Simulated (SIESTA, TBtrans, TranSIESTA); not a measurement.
**2 layers of NaF(001) between Mo(100) leads (partly relaxed at zero bias, lead layers held): electron transport**

How does 2 layers of NaF(001) between Mo(100) leads (partly relaxed at zero bias, lead layers held) carry current as the voltage rises? The current runs along the third cell vector; the first and last atoms are layers of the leads.

Program: SIESTA 5.4.2, TranSIESTA 5.4.2 and TBtrans 5.4.2. Level of theory: LDA, numerical atomic orbitals (DZP), PseudoDojo norm-conserving files converted to PSML; periodic bulk run, in the first sound run; inputs show where later runs differ. Results are calculated unless marked as measured.

### 1. Set-up

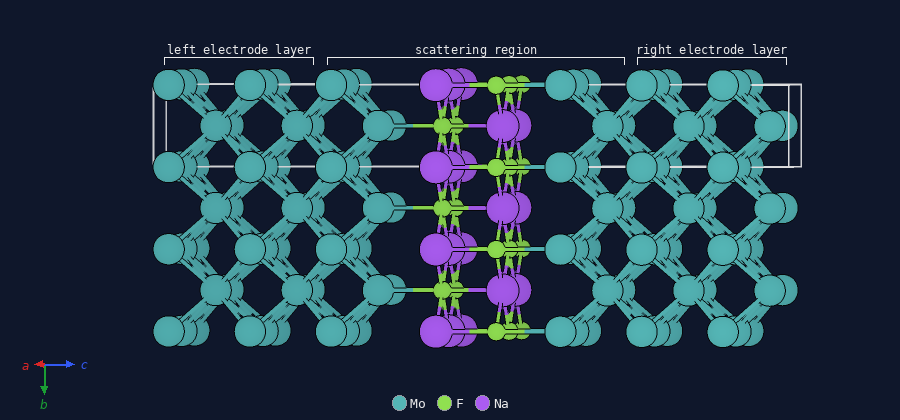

The cell as given, from the side, with the c axis across the page (molybdenum teal, fluorine green, sodium purple). 2×3×1 cells are drawn. Some periodic images of atoms are drawn too.

The cell holds 16 atoms: 12 Mo, 2 F and 2 Na. Cell: a = 3.160 Å, b = 3.160 Å, c = 24.730 Å, α = 90.0°, β = 90.0°, γ = 90.0°. Regions: left electrode layer, 4 atoms (4 Mo); scattering region, 8 atoms (4 Mo, 2 F and 2 Na); right electrode layer, 4 atoms (4 Mo). The structure's axis is c.

### 2. Relaxing the channel

The cell was put together by a script, and a conductance hangs on how the channel binds, so the channel relaxes first, in a cell of fixed length. The input lists the atoms that are held; the electrode layers are among them, since they must match the electrode run.

RELAX.fdf

```
SystemLabel RELAX
NumberOfAtoms 16
NumberOfSpecies 3
%block ChemicalSpeciesLabel
  1 42 Mo
  2 9 F
  3 11 Na
%endblock ChemicalSpeciesLabel
LatticeConstant 1.0 Ang
%block LatticeVectors
  3.160000 0.000000 0.000000
  0.000000 3.160000 0.000000
  0.000000 0.000000 24.730000
%endblock LatticeVectors
AtomicCoordinatesFormat Ang
%block AtomicCoordinatesAndAtomicSpecies
  0.000000 0.000000 0.790000 1
  1.580000 1.580000 2.370000 1
  0.000000 0.000000 3.950000 1
  1.580000 1.580000 5.530000 1
  0.000000 0.000000 7.110000 1
  1.580000 1.580000 8.690000 1
  1.580000 1.580000 11.190000 2
  0.000000 0.000000 11.190000 3
  0.000000 0.000000 13.540000 2
  1.580000 1.580000 13.540000 3
  0.000000 0.000000 16.040000 1
  1.580000 1.580000 17.620000 1
  0.000000 0.000000 19.200000 1
  1.580000 1.580000 20.780000 1
  0.000000 0.000000 22.360000 1
  1.580000 1.580000 23.940000 1
%endblock AtomicCoordinatesAndAtomicSpecies
XC.Functional LDA
XC.Authors PW92
PAO.BasisSize DZP
PAO.EnergyShift 0.01 Ry
PAO.SplitNorm 0.15
Mesh.Cutoff 300 Ry
ElectronicTemperature 800 K
Spin non-polarized
MaxSCFIterations 70
SCF.MustConverge true
SCF.DM.Tolerance 0.0002
SCF.H.Tolerance 0.002 eV
SCF.Mixer.Method Pulay
SCF.Mixer.Weight 0.05
SCF.Mixer.History 10
WriteMullikenPop 1
%block kgrid.MonkhorstPack
  8 0 0 0.0
  0 8 0 0.0
  0 0 2 0.0
%endblock kgrid.MonkhorstPack
Diag.ParallelOverK true
MD.TypeOfRun Broyden
MD.Steps 40
MD.MaxForceTol 0.05 eV/Ang
MD.MaxDispl 0.15 Ang
Geometry.Must.Converge false
WriteForces true
WriteMDXmol true
%block Geometry.Constraints
  atom [1 -- 4]
  atom [13 -- 16]
%endblock Geometry.Constraints
```

The run is started by

```bash
> OMP_NUM_THREADS=1 mpirun -n 4 siesta RELAX.fdf > relax.out
```

Output:

```text
[set-up: chosen lines alone; mixer, timer, moment and ruler lines and repeats of a warning are left out throughout]
                           *  WELCOME TO SIESTA  *
reinit: Reading from file RELAX.fdf
reinit: System Label: RELAX
Semicore shell(s) with  8 electrons included in the valence for Mo
Semicore shell(s) with  8 electrons included in the valence for Na
%block PAO.Basis                 # Define Basis set
# WARNING: This information might be incomplete!
Mo                    5                    # Species label, number of l-shells
 n=4   0   1                         # n, l, Nzeta
   2.931
   1.000
 n=5   0   2                         # n, l, Nzeta
   7.672      5.749
   1.000      1.000
 n=4   1   1                         # n, l, Nzeta
   3.353
   1.000
 n=5   1   1                         # n, l, Nzeta
   7.672
   1.000
 n=4   2   2                         # n, l, Nzeta
   5.681      3.893
   1.000      1.000
F                     2                    # Species label, number of l-shells
 n=2   0   2                         # n, l, Nzeta
   3.234      2.067
[... further lines left out ...]
   scf:   66   375688.998592   137206.940029   137206.901318195.453951-22.933773**********
   scf:   67   596271.739009    94002.513245    94002.238552346.564184-11.185473**********
   scf:   68   215187.135120    14194.341818    14194.281124345.156896-12.190109**********
   scf:   69     7667.522524     3635.627181     3635.572013 77.656320 -3.175063**********
   scf:   70    89321.274543    17153.586232    17153.318631406.089127  0.387012**********
SCF_NOT_CONV: SCF did not converge in maximum number of steps (required).
[...]
Stopping Program from Node:    0
```

Wall time 12 min (4 MPI ranks of Arm Neoverse V2, shared host); peak memory 1.1 GiB.

No converged result was reached; the numbers in the log don't describe the system.

One of the self-consistent cycles on the way hit its cap; the geometry one move past that of the least force is carried on.

### 3. Bulk run of the lead

This step: LDA, numerical atomic orbitals (DZP), PseudoDojo norm-conserving files converted to PSML; periodic bulk run (SIESTA 5.4.2).

System of this step: principal layer of the lead. The structure is cubic, space group Im-3m (No. 229). Conventional cell: a = 3.160 Å, b = 3.160 Å, c = 3.160 Å, α = 90.00°, β = 90.00°, γ = 90.00°. Mo has 8 Mo at 2.74 Å nearest.

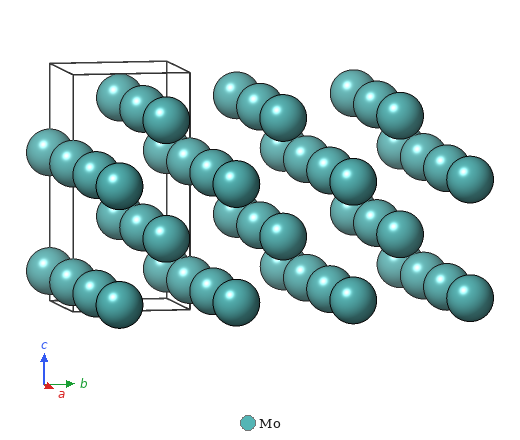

The cell of this step (molybdenum teal). 3×3×1 cells are drawn. Some periodic images of atoms are drawn too.

First the electrode alone: a periodic run of one principal layer, saved for the self-energies. Its Fermi level is the reference for all that follows.

ELEC.fdf

```
SystemLabel ELEC
NumberOfAtoms 4
NumberOfSpecies 3
%block ChemicalSpeciesLabel
  1 42 Mo
  2 9 F
  3 11 Na
%endblock ChemicalSpeciesLabel
LatticeConstant 1.0 Ang
%block LatticeVectors
  3.160000 0.000000 0.000000
  0.000000 3.160000 0.000000
  0.000000 0.000000 6.320000
%endblock LatticeVectors
AtomicCoordinatesFormat Ang
%block AtomicCoordinatesAndAtomicSpecies
  0.000000 0.000000 0.790000 1
  1.580000 1.580000 2.370000 1
  0.000000 0.000000 3.950000 1
  1.580000 1.580000 5.530000 1
%endblock AtomicCoordinatesAndAtomicSpecies
XC.Functional LDA
XC.Authors PW92
PAO.BasisSize DZP
PAO.EnergyShift 0.01 Ry
PAO.SplitNorm 0.15
Mesh.Cutoff 300 Ry
ElectronicTemperature 300 K
Spin non-polarized
MaxSCFIterations 200
SCF.MustConverge true
SCF.DM.Tolerance 0.0001
SCF.H.Tolerance 0.001 eV
SCF.Mixer.Method Pulay
SCF.Mixer.Weight 0.05
SCF.Mixer.History 10
WriteMullikenPop 1
%block kgrid.MonkhorstPack
  8 0 0 0.0
  0 8 0 0.0
  0 0 16 0.0
%endblock kgrid.MonkhorstPack
Diag.ParallelOverK true
TS.HS.Save true
TS.DE.Save true
```

The run is started by

```bash
> OMP_NUM_THREADS=1 mpirun -n 4 siesta ELEC.fdf > main.lead.out
```

Output:

```text
[set-up: chosen lines alone; mixer, timer, moment and ruler lines and repeats of a warning are left out throughout]
                           *  WELCOME TO SIESTA  *
reinit: Reading from file ELEC.fdf
reinit: System Label: ELEC
Semicore shell(s) with  8 electrons included in the valence for Mo
Semicore shell(s) with  8 electrons included in the valence for Na
%block PAO.Basis                 # Define Basis set
# WARNING: This information might be incomplete!
Mo                    5                    # Species label, number of l-shells
 n=4   0   1                         # n, l, Nzeta
   2.931
   1.000
 n=5   0   2                         # n, l, Nzeta
   7.672      5.749
   1.000      1.000
 n=4   1   1                         # n, l, Nzeta
   3.353
   1.000
 n=5   1   1                         # n, l, Nzeta
   7.672
   1.000
 n=4   2   2                         # n, l, Nzeta
   5.681      3.893
   1.000      1.000
F                     2                    # Species label, number of l-shells
 n=2   0   2                         # n, l, Nzeta
   3.234      2.067
   1.000      1.000
 n=2   1   2 P   1                   # n, l, Nzeta, Polarization, NzetaPol
   3.921      2.489
   1.000      1.000
Na                    4                    # Species label, number of l-shells
 n=2   0   1                         # n, l, Nzeta
   2.620
   1.000
 n=3   0   2                         # n, l, Nzeta
   8.738      6.595
   1.000      1.000
 n=2   1   1                         # n, l, Nzeta
   3.009
   1.000
 n=3   1   1                         # n, l, Nzeta
   8.738
   1.000
%endblock PAO.Basis
siesta: System type = bulk
initatomlists: Number of atoms, orbitals, and projectors:      4    76    72
redata: Spin configuration                          = none
redata: Mesh Cutoff                                 =   300.0000 Ry
redata: Max. number of SCF Iter                     =      200
Total number of electrons:    56.000000
siesta: k-grid: Number of k-points = 552
Attempting to read DM from file... Failed...
InitMesh: MESH = 36 x 36 x 72 = 93312
InitMesh: Mesh cutoff (required, used) =   300.000   358.701 Ry
[...]
iscf     Eharris(eV)        E_KS(eV)     FreeEng(eV)     dDmax    Ef(eV) dHmax(eV)
   scf:    1    -7623.617577    -7650.592853    -7650.598337  0.482569 -2.162294  6.713368
   scf:    2    -7652.415973    -7651.513479    -7651.519531  0.043892 -2.286259  6.129199
   scf:    3    -7658.617806    -7656.165141    -7656.171864  0.395548 -3.644506  0.158200
   scf:    4    -7656.145901    -7656.161071    -7656.168288  0.024561 -3.550688  0.275759
   scf:    5    -7656.175745    -7656.169519    -7656.176574  0.013398 -3.621729  0.060506
   scf:    6    -7656.170300    -7656.169971    -7656.176979  0.002939 -3.635896  0.011601
   scf:    7    -7656.170003    -7656.169988    -7656.176990  0.000299 -3.637525  0.005889
   scf:    8    -7656.170006    -7656.169998    -7656.176993  0.000375 -3.639736  0.001446
mix: Pulay -- inversion failed, > SVD [rank/size] 3 / 7
   scf:    9    -7656.169999    -7656.169998    -7656.176993  0.000014 -3.639776  0.001558
   scf:   10    -7656.169998    -7656.169998    -7656.176993  0.000015 -3.639696  0.001300
   scf:   11    -7656.169998    -7656.169998    -7656.176993  0.000012 -3.639630  0.001081
   scf:   12    -7656.169997    -7656.169998    -7656.176993  0.000026 -3.639494  0.000649
SCF Convergence by DM+H criterion
max |DM_out - DM_in|         :     0.0000257218
max |H_out - H_in|      (eV) :     0.0006494898
SCF cycle converged after 12 iterations
[...]
siesta: E_KS(eV) =            -7656.1700
[...]
Max    0.000000    constrained
[...]
siesta: Final energy (eV):
siesta:  Band Struct. =   -1606.342667
siesta:       Kinetic =    2408.275265
siesta:       Hartree =     966.723610
siesta:         Edftu =       0.000000
siesta:       Eso     =       0.000000
siesta:    Ext. field =       0.000000
siesta:         Exch. =   -1002.500893
siesta:         Corr. =    -111.623609
siesta:     Bulk bias =       0.000000
siesta:   Exch.-corr. =   -1114.124502
siesta:  Ion-electron =   -4789.438768
siesta:       Ion-ion =   -5127.605603
siesta:       Ekinion =       0.000000
siesta: D3 dispersion =       0.000000
siesta:         Total =   -7656.169998
siesta:         Fermi =      -3.639494
[...]
WARNING: BASIS_ENTHALPY and BASIS_HARRIS_ENTHALPY files are deprecated. They will be removed in future releases.
[...]
Mulliken Atomic Populations:
Atom #   charge [q] valence [e]  Species
     1     0.000000   14.000000  Mo
     2    -0.000000   14.000000  Mo
     3     0.000000   14.000000  Mo
     4    -0.000000   14.000000  Mo
--------------------
 Total     0.000000
[...]
Job completed
Job completed
```

Wall time 16 s (4 MPI ranks); peak memory 0.78 GiB.

Numbers from this step:

* free energy: -7656.1770 eV
* Fermi energy: -3.639 eV
* orbitals: 76
* largest coupling past the next principal layer: 0 eV

SIESTA lists orbital radii in bohr. The longest on the lead's atoms, 7.67 bohr, is 4.06 Å, so two such orbitals overlap up to 8.12 Å; the nearest atoms of layers two apart are 8.21 Å apart. The projectors of the pseudopotentials let the Hamiltonian reach a little farther than the overlap.

The open system couples each principal layer to its neighbours alone. The stored Hamiltonian has no element past the next layer.

[end of part 1 of 3]

[Logs are printed without paths, hosts, clocks, repeated set-up lines and the standing remarks that a program may print on its own settings, such as how far it seeks lower states.]

[Hosts, paths, dates, database ids (printed as entryN), source tags and the programs' standing remarks are cut or masked in the printed files.]

[The hand estimate by Mott's formula is printed only where it lies within 25 % of the full integral.]
